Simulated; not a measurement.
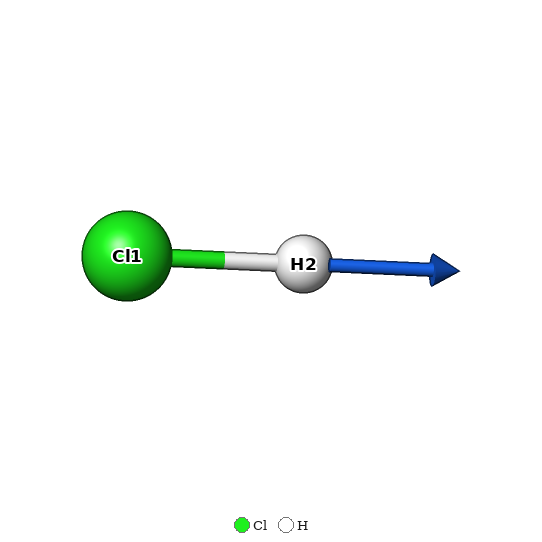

The arrows show one normal mode. Harmonic vibrations computed with RKS PBE0-D4/def2-TZVP at a stationary point of the same level.

> Describe the motion.

Mostly Cl–H stretching.

> At what wavenumber does it lie?

2997 cm⁻¹; it is mode 1 of 1 counted from the lowest.

Run time: the PBE0-D4/def2-TZVP vibrational analysis behind this (2 atoms in its input) took 1.2 s (wall time) on 8 threads of Arm Neoverse V2. The host was shared with other jobs. The program was a development build.
